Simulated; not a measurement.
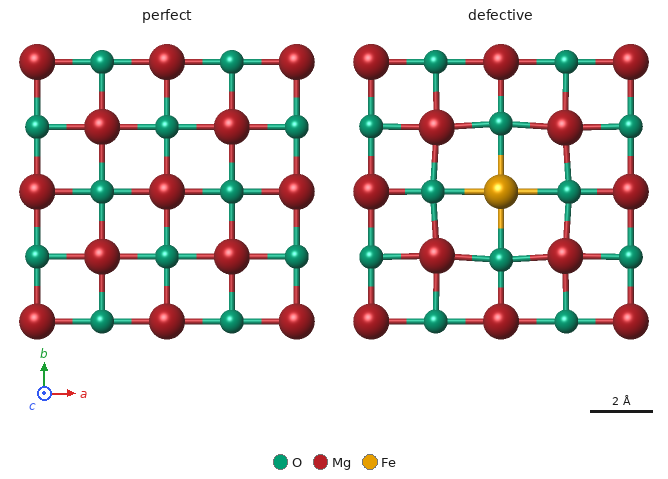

Left: perfect MgO. Right: the same region with one point defect, after relaxing the atoms in a supercell of 64 sites. The picture is a ball-and-stick view of the atoms within 6.0 Å of one point, in a slice 3.4 Å thick across the line of sight, seen along the c axis.

These are results of DFT, PBEsol, PAW, plane waves, not measurements. Settings: plane-wave cutoff 420 eV; k-point mesh 1 × 1 × 1; mesh shifted by (0.25, 0.25, 0.25); collinear spin. Fermi-Dirac smearing of 0.01 eV. A uniform background neutralises the charged cell. The axes drawn are those of the host's conventional cell.

What kind of defect was made?

Answer. A magnesium atom is replaced by iron.

The charge state of the cell is −1.

How does the lattice respond?

Answer. In the host the Mg atom has 6 O at 2.11 Å; the Fe atom ends with 6 O at 2.21 Å. Of the host's atoms, an oxygen atom moves furthest from its site, by 0.11 Å. The cell's net moment is 3.00 μB.

Limits of the set-up: the periodic images lie only 8.4 Å apart, so the values are limited by the cell's size; the cell is charged, on a uniform background, and energies carry no finite-size correction.

Cost: the PBEsol relaxation behind this (64 atoms in its input) took 12 s on one NVIDIA GB300 GPU, with 8 threads of Arm Neoverse V2. Command: `dft run in.yaml --threads 8 --pin off --max-ram 118750MiB --runs-dir r --events-out ev --progress --plain --backend cuda --devices 0,`. The machine was shared with other jobs. The program was a development build.
